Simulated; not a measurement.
## Run report: LiAl₃₂, molecular dynamics (part 1 of 3)

- system: LiAl₃₂ (defect cell, 33 atoms in the cell)
- method: DFT PBE, scalar-relativistic, plane waves, PAW, no spin polarisation

It belongs to a series of runs on one base structure; here: dynamics from the start.

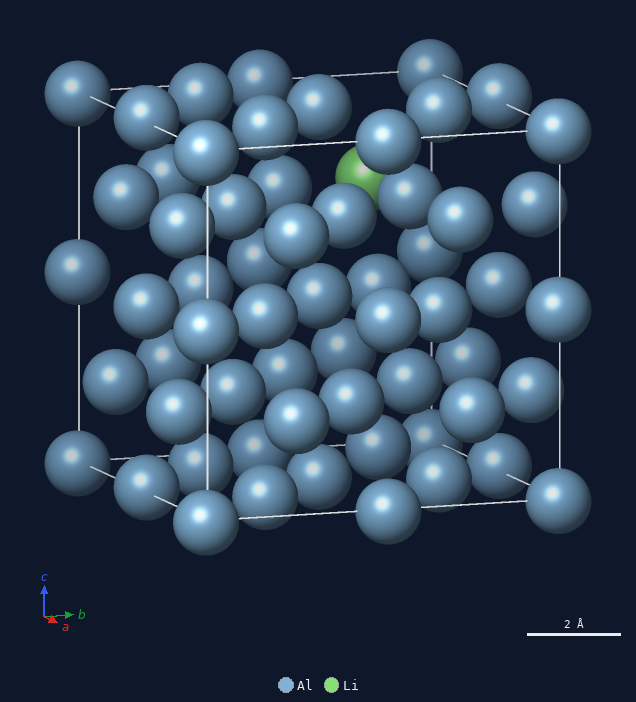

Figure 1. The starting structure (spheres-only view of the cell of the calculation, seen slightly off an axis). An atom can appear more than once, as a periodic image.

Input file:
```yaml
crystal:
  lattice:
    - [8.1, 0.0, 0.0]
    - [0.0, 8.1, 0.0]
    - [0.0, 0.0, 8.1]
  atoms:
    - { symbol: Al, position: [0.50183539, 0.00896847, 0.00880188] }
    - { symbol: Al, position: [0.75308739, 0.25375421, 0.009089] }
    - { symbol: Al, position: [0.75274395, 0.00877296, 0.25405376] }
    - { symbol: Al, position: [0.0027468, -0.00516643, -0.00503853] }
    - { symbol: Al, position: [0.24850963, 0.25410095, 0.01356908] }
    - { symbol: Al, position: [0.50216627, 0.49765632, 0.00931743] }
    - { symbol: Al, position: [0.73657194, 0.75295877, 0.0246206] }
    - { symbol: Al, position: [0.24845053, 0.01325494, 0.25349705] }
    - { symbol: Al, position: [0.50373711, 0.25317545, 0.25371172] }
    - { symbol: Al, position: [0.75329039, 0.49833978, 0.25377731] }
    - { symbol: Al, position: [0.50147592, 0.00838232, 0.49869806] }
    - { symbol: Al, position: [0.75320679, 0.2535046, 0.4983376] }
    - { symbol: Al, position: [0.73657601, 0.02429326, 0.75312934] }
    - { symbol: Al, position: [0.00266399, 0.51227556, -0.00520176] }
    - { symbol: Al, position: [0.26316279, 0.75292771, 0.03600272] }
    - { symbol: Al, position: [-0.00145596, 0.25355004, 0.25363373] }
    - { symbol: Al, position: [0.24836754, 0.49331461, 0.25345992] }
    - { symbol: Al, position: [0.50586363, 0.75360719, 0.25361303] }
    - { symbol: Al, position: [0.00298843, -0.00528812, 0.51248893] }
    - { symbol: Al, position: [0.24840013, 0.2540161, 0.49358556] }
    - { symbol: Al, position: [0.50214029, 0.49869687, 0.49842253] }
    - { symbol: Al, position: [0.73664464, 0.75373487, 0.48350129] }
    - { symbol: Al, position: [0.26307696, 0.03803299, 0.75404095] }
    - { symbol: Al, position: [0.50596091, 0.25405646, 0.75356278] }
    - { symbol: Al, position: [0.73685064, 0.48297154, 0.75380698] }
    - { symbol: Al, position: [-0.00567953, 0.75322172, 0.25348347] }
    - { symbol: Al, position: [0.00238137, 0.51197031, 0.51248467] }
    - { symbol: Al, position: [0.26261466, 0.75269379, 0.47038603] }
    - { symbol: Al, position: [-0.00567101, 0.25398172, 0.75357373] }
    - { symbol: Al, position: [0.26271796, 0.47204282, 0.75377105] }
    - { symbol: Al, position: [0.50972388, 0.75332382, 0.75425739] }
    - { symbol: Al, position: [-0.09799992, 0.75320222, 0.75409682] }
    - { symbol: Li, position: [0.18596297, 0.7556466, 0.75316119] }
basis:
  ecutwfc: 420.0
kpoints:
  mp_grid: { grid: [2, 2, 2] }
hamiltonian:
  xc: pbe
scf:
  occupations: { method: fermi_dirac, width: 0.05 }
  lower_state_search: "off"
md:
  timestep: 1.5
  n_steps: 260
  ensemble: nvt_nose_hoover
  temperature: 900.0
  initial_velocities: maxwell_boltzmann
  seed: 645251
  nose_hoover: { tau: 50.0, chain_length: 3 }
```

Hardware: 2 threads of Intel Xeon (Sapphire Rapids), 16 GiB of memory available, shared host.

Launched with:
```bash
dft run input.yaml --threads 2 --pin off --max-ram 5120MiB --backend cpu --events-out ev --progress --plain --runs-dir out
```

Output:
```
Warning: md: disabling space-group detection — thermal motion breaks the input geometry's symmetry, so no spatial operation reduces the k-mesh or symmetrises the density; time reversal is kept, so that k and −k are solved as one point where they differ and the mesh holds both, and exact exchange and, on two spinor components, a DFT+U term hold to it where the run has them: on two components no moment then forms, and a state that bears one, which a typed moment (crystal.atoms[].spin; refused beside efield: under a hybrid functional) reaches, can lie lower, under hf by electronvolts; crystal.symmetry.detect: false (a key that needs symmetry detection or time reversal refuses this as the deck is read) with time_reversal: false beside it drops time reversal too
Engine: dft, x86_64-unknown-linux-gnu
Pseudopotentials: kind: paw
Pseudopotential: Al, paw, valence charge 3, recommended cutoff 420 eV (normal), Al.paw
Pseudopotential: Li, paw, valence charge 3, recommended cutoff 420 eV (normal), Li.paw
Functional definition: PBE
  parameter kappa = 0.804
  parameter beta = 0.06672455060314922
  exchange = pbe_x(kappa = kappa, mu = beta*pi^2/3)
  correlation = pbe_c(beta = beta)
Crystal: 33 atoms, lattice volume = 531.441 Å³
Basis set: ecut = 420 eV, 10395 PW (Γ), exchange–correlation on 120×120×120 points (8 copies of the dense FFT grid, shifted against one another)
Bands: 83, of which v1, the nominal top of the filled ones, is band 50 counted from 1 (49 counted from 0)
Symmetry: 1 space group operations
k-points: 8
Non-local potential: Al, projectors of the file, l = 0: 2, l = 1: 2, l = 2: 1
Non-local potential: Li, projectors of the file, l = 0: 3, l = 1: 2, l = 2: 1
PAW form: soft (Blöchl's): semilocal exchange-correlation on the pseudo side does not see the compensation charge
PAW one-centre angular grid: Al, 110 points (default); XC on 64 Gauss nodes
PAW one-centre angular grid: Li, 110 points (default); XC on 64 Gauss nodes
Initial density: superposition of atomic densities (neutral atoms: chi_scale 0, normalization atom), corrected by the library's trained network
Initial wavefunctions: pseudopotential atomic-orbital guess
Functional: x = pbe(κ = 0.804, μ = 0.2195149727645171), c = pbe(β = 0.06672455060314922)
SCF iter   1: F=—  HF=-17402.985330 eV  |F-HF|=—  |Δ(HF+E_count)|=         —  Δρ=2.65e-3  dr2=3.19e-1  ethr=1.77e-3  ⟨swp⟩=5.9  Hψ=3217  notcnv=0  defer=22
preconditioner: auto → Kerker (q_TF=auto, 2.062 Å⁻¹)  [metal: Δε(μ)=0.034 eV  Ē_g=6.832 eV  σ=0.050 eV  W_gap=0.17  n_scr=80 (ndim 8)  ℏωp=15.9 eV  f_vac=0.000  D(μ)=15.60/eV (n_scr^D=92)]
SCF iter   2: F=—  HF=-17402.953460 eV  |F-HF|=—  |Δ(HF+E_count)|=   3.19e-2  Δρ=1.40e-3  dr2=7.14e-2  ethr=3.22e-4  ⟨swp⟩=1.1  Hψ=773  notcnv=0  defer=75
SCF iter   3: F=—  HF=-17402.943345 eV  |F-HF|=—  |Δ(HF+E_count)|=   1.01e-2  Δρ=2.33e-4  dr2=4.31e-4  ethr=7.21e-5  ⟨swp⟩=2.4  Hψ=708  notcnv=0  defer=81
SCF iter   4: F=—  HF=-17402.943217 eV  |F-HF|=—  |Δ(HF+E_count)|=   1.29e-4  Δρ=3.88e-5  dr2=1.04e-5  ethr=4.35e-7  ⟨swp⟩=2.2  Hψ=868  notcnv=0  defer=81
SCF iter   5: F=—  HF=-17402.943164 eV  |F-HF|=—  |Δ(HF+E_count)|=   5.32e-5  Δρ=7.52e-6  dr2=5.00e-7  ethr=1.05e-8  ⟨swp⟩=2.1  Hψ=878  notcnv=0  defer=82
SCF iter   6: F=-17402.943163 eV  HF=-17402.943163 eV  |F-HF|=6.82e-9  |Δ(HF+E_count)|=   6.86e-8  Δρ=1.18e-6  dr2=1.18e-8  ethr=3.33e-11  ⟨swp⟩=4.0  Hψ=1734  notcnv=0
SCF 1 converged in 6 iterations: F = -17402.943163 eV  dr2 = 1.18e-8
  greatest PAW one-centre occupation: 1.000 electrons in one spin orbital (limit 2), on the Li atom at site 32 (counted from 0), in its partial waves of l = 0
md step     0: t =     0.00 fs  T =   900.0 K  F+E_penalty+E_count = -17402.94316343 eV  E_kin = 3.722688 eV  conserved = -17399.22047546 eV  (6 SCF iters)
Initial density: handed on by an earlier stage of this run
Initial wavefunctions: those handed on with the density
iter 1 solved again at ethr=1.97e-5 eV; its pass at ethr=3.10e-3 eV (dr2=1.95e-2 eV) is discarded
SCF iter   1: F=—  HF=-17402.928282 eV  |F-HF|=—  |Δ(HF+E_count)|=         —  Δρ=9.71e-4  dr2=2.03e-2  ethr=1.97e-5  ⟨swp⟩=6.5  Hψ=2879  notcnv=0  defer=1
preconditioner: auto → Kerker (q_TF=auto, 2.062 Å⁻¹)  [metal: Δε(μ)=0.038 eV  Ē_g=6.827 eV  σ=0.050 eV  W_gap=0.19  n_scr=80 (ndim 8)  ℏωp=15.9 eV  f_vac=0.000  D(μ)=15.74/eV (n_scr^D=92)]
SCF iter   2: F=—  HF=-17402.925058 eV  |F-HF|=—  |Δ(HF+E_count)|=   3.22e-3  Δρ=5.59e-4  dr2=5.86e-3  ethr=1.97e-5  ⟨swp⟩=1.1  Hψ=679  notcnv=0  defer=1
SCF iter   3: F=—  HF=-17402.923696 eV  |F-HF|=—  |Δ(HF+E_count)|=   1.36e-3  Δρ=6.02e-5  dr2=3.10e-5  ethr=5.92e-6  ⟨swp⟩=2.6  Hψ=948  notcnv=0  defer=1
SCF iter   4: F=—  HF=-17402.923657 eV  |F-HF|=—  |Δ(HF+E_count)|=   3.95e-5  Δρ=1.38e-5  dr2=1.24e-6  ethr=3.13e-8  ⟨swp⟩=2.1  Hψ=1041  notcnv=0  defer=1
SCF iter   5: F=-17402.923656 eV  HF=-17402.923656 eV  |F-HF|=1.89e-8  |Δ(HF+E_count)|=   1.78e-7  Δρ=1.75e-6  dr2=3.11e-8  ethr=3.33e-11  ⟨swp⟩=3.5  Hψ=2346  notcnv=0
SCF 2 converged in 5 iterations: F = -17402.923656 eV  dr2 = 3.11e-8
md step     1: t =     1.50 fs  T =   895.3 K  F+E_penalty+E_count = -17402.92365633 eV  E_kin = 3.703244 eV  conserved = -17399.22041625 eV  (5 SCF iters)
[... from here on the SCF iterations and repeated set-up lines of each step are left out, up to the last step ...]
SCF 3 converged in 5 iterations: F = -17402.867829 eV  dr2 = 3.22e-8
md step     2: t =     3.00 fs  T =   881.8 K  F+E_penalty+E_count = -17402.86782910 eV  E_kin = 3.647600 eV  conserved = -17399.22028016 eV  (5 SCF iters)
md step     3: t =     4.50 fs  T =   860.2 K  F+E_penalty+E_count = -17402.77799756 eV  E_kin = 3.558164 eV  conserved = -17399.22006810 eV  (5 SCF iters)
md step     4: t =     6.00 fs  T =   831.3 K  F+E_penalty+E_count = -17402.65771887 eV  E_kin = 3.438626 eV  conserved = -17399.21979069 eV  (5 SCF iters)
md step     5: t =     7.50 fs  T =   796.3 K  F+E_penalty+E_count = -17402.51160087 eV  E_kin = 3.293750 eV  conserved = -17399.21946258 eV  (3 SCF iters)
md step     6: t =     9.00 fs  T =   756.5 K  F+E_penalty+E_count = -17402.34502165 eV  E_kin = 3.129072 eV  conserved = -17399.21910634 eV  (3 SCF iters)
md step     7: t =    10.50 fs  T =   713.3 K  F+E_penalty+E_count = -17402.16377522 eV  E_kin = 2.950530 eV  conserved = -17399.21874730 eV  (3 SCF iters)
md step     8: t =    12.00 fs  T =   668.2 K  F+E_penalty+E_count = -17401.97367158 eV  E_kin = 2.764052 eV  conserved = -17399.21840964 eV  (3 SCF iters)
md step     9: t =    13.50 fs  T =   622.6 K  F+E_penalty+E_count = -17401.78014093 eV  E_kin = 2.575147 eV  conserved = -17399.21811679 eV  (3 SCF iters)
md step    10: t =    15.00 fs  T =   577.5 K  F+E_penalty+E_count = -17401.58790119 eV  E_kin = 2.388582 eV  conserved = -17399.21788312 eV  (5 SCF iters)
md step    11: t =    16.50 fs  T =   533.9 K  F+E_penalty+E_count = -17401.40074926 eV  E_kin = 2.208175 eV  conserved = -17399.21770869 eV  (3 SCF iters)
md step    12: t =    18.00 fs  T =   492.4 K  F+E_penalty+E_count = -17401.22151144 eV  E_kin = 2.036744 eV  conserved = -17399.21758720 eV  (3 SCF iters)
md step    13: t =    19.50 fs  T =   453.6 K  F+E_penalty+E_count = -17401.05215172 eV  E_kin = 1.876227 eV  conserved = -17399.21750418 eV  (3 SCF iters)
md step    14: t =    21.00 fs  T =   417.7 K  F+E_penalty+E_count = -17400.89398703 eV  E_kin = 1.727898 eV  conserved = -17399.21744059 eV  (3 SCF iters)
md step    15: t =    22.50 fs  T =   385.0 K  F+E_penalty+E_count = -17400.74794806 eV  E_kin = 1.592629 eV  conserved = -17399.21738406 eV  (2 SCF iters)
md step    16: t =    24.00 fs  T =   355.7 K  F+E_penalty+E_count = -17400.61480770 eV  E_kin = 1.471131 eV  conserved = -17399.21732497 eV  (3 SCF iters)
md step    17: t =    25.50 fs  T =   329.8 K  F+E_penalty+E_count = -17400.49532915 eV  E_kin = 1.364104 eV  conserved = -17399.21726139 eV  (2 SCF iters)
md step    18: t =    27.00 fs  T =   307.6 K  F+E_penalty+E_count = -17400.39031058 eV  E_kin = 1.272297 eV  conserved = -17399.21719745 eV  (3 SCF iters)
md step    19: t =    28.50 fs  T =   289.3 K  F+E_penalty+E_count = -17400.30053747 eV  E_kin = 1.196470 eV  conserved = -17399.21714179 eV  (2 SCF iters)
md step    20: t =    30.00 fs  T =   275.0 K  F+E_penalty+E_count = -17400.22667460 eV  E_kin = 1.137294 eV  conserved = -17399.21710465 eV  (5 SCF iters)
md step    21: t =    31.50 fs  T =   264.8 K  F+E_penalty+E_count = -17400.16913857 eV  E_kin = 1.095242 eV  conserved = -17399.21709059 eV  (3 SCF iters)
md step    22: t =    33.00 fs  T =   258.8 K  F+E_penalty+E_count = -17400.12798781 eV  E_kin = 1.070464 eV  conserved = -17399.21710528 eV  (3 SCF iters)
md step    23: t =    34.50 fs  T =   256.9 K  F+E_penalty+E_count = -17400.10285915 eV  E_kin = 1.062727 eV  conserved = -17399.21715025 eV  (3 SCF iters)
md step    24: t =    36.00 fs  T =   259.0 K  F+E_penalty+E_count = -17400.09296505 eV  E_kin = 1.071401 eV  conserved = -17399.21721813 eV  (3 SCF iters)
md step    25: t =    37.50 fs  T =   264.8 K  F+E_penalty+E_count = -17400.09715141 eV  E_kin = 1.095490 eV  conserved = -17399.21730163 eV  (2 SCF iters)
md step    26: t =    39.00 fs  T =   274.1 K  F+E_penalty+E_count = -17400.11400445 eV  E_kin = 1.133716 eV  conserved = -17399.21739228 eV  (3 SCF iters)
md step    27: t =    40.50 fs  T =   286.4 K  F+E_penalty+E_count = -17400.14198340 eV  E_kin = 1.184629 eV  conserved = -17399.21748083 eV  (2 SCF iters)
md step    28: t =    42.00 fs  T =   301.4 K  F+E_penalty+E_count = -17400.17954857 eV  E_kin = 1.246721 eV  conserved = -17399.21755933 eV  (3 SCF iters)
md step    29: t =    43.50 fs  T =   318.8 K  F+E_penalty+E_count = -17400.22524951 eV  E_kin = 1.318490 eV  conserved = -17399.21762605 eV  (2 SCF iters)
md step    30: t =    45.00 fs  T =   338.1 K  F+E_penalty+E_count = -17400.27774571 eV  E_kin = 1.398468 eV  conserved = -17399.21768659 eV  (5 SCF iters)
md step    31: t =    46.50 fs  T =   359.1 K  F+E_penalty+E_count = -17400.33574357 eV  E_kin = 1.485164 eV  conserved = -17399.21774788 eV  (3 SCF iters)
md step    32: t =    48.00 fs  T =   381.2 K  F+E_penalty+E_count = -17400.39786310 eV  E_kin = 1.576948 eV  conserved = -17399.21782258 eV  (3 SCF iters)
md step    33: t =    49.50 fs  T =   404.2 K  F+E_penalty+E_count = -17400.46247481 eV  E_kin = 1.671909 eV  conserved = -17399.21791937 eV  (3 SCF iters)
md step    34: t =    51.00 fs  T =   427.4 K  F+E_penalty+E_count = -17400.52756637 eV  E_kin = 1.767752 eV  conserved = -17399.21803962 eV  (3 SCF iters)
md step    35: t =    52.50 fs  T =   450.1 K  F+E_penalty+E_count = -17400.59070138 eV  E_kin = 1.861763 eV  conserved = -17399.21818096 eV  (2 SCF iters)
md step    36: t =    54.00 fs  T =   471.7 K  F+E_penalty+E_count = -17400.64910348 eV  E_kin = 1.950924 eV  conserved = -17399.21832938 eV  (3 SCF iters)
md step    37: t =    55.50 fs  T =   491.3 K  F+E_penalty+E_count = -17400.69986307 eV  E_kin = 2.032122 eV  conserved = -17399.21846622 eV  (2 SCF iters)
md step    38: t =    57.00 fs  T =   508.3 K  F+E_penalty+E_count = -17400.74022150 eV  E_kin = 2.102434 eV  conserved = -17399.21857359 eV  (3 SCF iters)
md step    39: t =    58.50 fs  T =   522.1 K  F+E_penalty+E_count = -17400.76786376 eV  E_kin = 2.159428 eV  conserved = -17399.21863708 eV  (3 SCF iters)
md step    40: t =    60.00 fs  T =   532.2 K  F+E_penalty+E_count = -17400.78115324 eV  E_kin = 2.201385 eV  conserved = -17399.21865116 eV  (5 SCF iters)
md step    41: t =    61.50 fs  T =   538.5 K  F+E_penalty+E_count = -17400.77926369 eV  E_kin = 2.227442 eV  conserved = -17399.21861267 eV  (3 SCF iters)
md step    42: t =    63.00 fs  T =   541.0 K  F+E_penalty+E_count = -17400.76219937 eV  E_kin = 2.237590 eV  conserved = -17399.21852990 eV  (3 SCF iters)
md step    43: t =    64.50 fs  T =   539.8 K  F+E_penalty+E_count = -17400.73072662 eV  E_kin = 2.232617 eV  conserved = -17399.21841163 eV  (3 SCF iters)
md step    44: t =    66.00 fs  T =   535.3 K  F+E_penalty+E_count = -17400.68625452 eV  E_kin = 2.213980 eV  conserved = -17399.21826253 eV  (3 SCF iters)
md step    45: t =    67.50 fs  T =   527.9 K  F+E_penalty+E_count = -17400.63071072 eV  E_kin = 2.183669 eV  conserved = -17399.21809188 eV  (2 SCF iters)
md step    46: t =    69.00 fs  T =   518.4 K  F+E_penalty+E_count = -17400.56644246 eV  E_kin = 2.144113 eV  conserved = -17399.21790252 eV  (3 SCF iters)
md step    47: t =    70.50 fs  T =   507.2 K  F+E_penalty+E_count = -17400.49615780 eV  E_kin = 2.098110 eV  conserved = -17399.21769748 eV  (2 SCF iters)
md step    48: t =    72.00 fs  T =   495.3 K  F+E_penalty+E_count = -17400.42289935 eV  E_kin = 2.048808 eV  conserved = -17399.21747538 eV  (3 SCF iters)
md step    49: t =    73.50 fs  T =   483.4 K  F+E_penalty+E_count = -17400.35002192 eV  E_kin = 1.999675 eV  conserved = -17399.21723594 eV  (2 SCF iters)
md step    50: t =    75.00 fs  T =   472.5 K  F+E_penalty+E_count = -17400.28113928 eV  E_kin = 1.954446 eV  conserved = -17399.21699048 eV  (5 SCF iters)
md step    51: t =    76.50 fs  T =   463.5 K  F+E_penalty+E_count = -17400.22000323 eV  E_kin = 1.917011 eV  conserved = -17399.21674940 eV  (4 SCF iters)
md step    52: t =    78.00 fs  T =   457.2 K  F+E_penalty+E_count = -17400.17029230 eV  E_kin = 1.891213 eV  conserved = -17399.21652830 eV  (3 SCF iters)
md step    53: t =    79.50 fs  T =   454.6 K  F+E_penalty+E_count = -17400.13531901 eV  E_kin = 1.880547 eV  conserved = -17399.21635178 eV  (3 SCF iters)
md step    54: t =    81.00 fs  T =   456.4 K  F+E_penalty+E_count = -17400.11768730 eV  E_kin = 1.887835 eV  conserved = -17399.21624121 eV  (2 SCF iters)
md step    55: t =    82.50 fs  T =   462.9 K  F+E_penalty+E_count = -17400.11896534 eV  E_kin = 1.914892 eV  conserved = -17399.21621188 eV  (3 SCF iters)
md step    56: t =    84.00 fs  T =   474.4 K  F+E_penalty+E_count = -17400.13944559 eV  E_kin = 1.962279 eV  conserved = -17399.21626872 eV  (2 SCF iters)
```

Timing: the PBE dynamics run behind this (33 atoms in its input) needed 17 min (wall time) on 2 threads of Intel Xeon Platinum 8488C (Sapphire Rapids). The machine was shared, and the program was a development build.
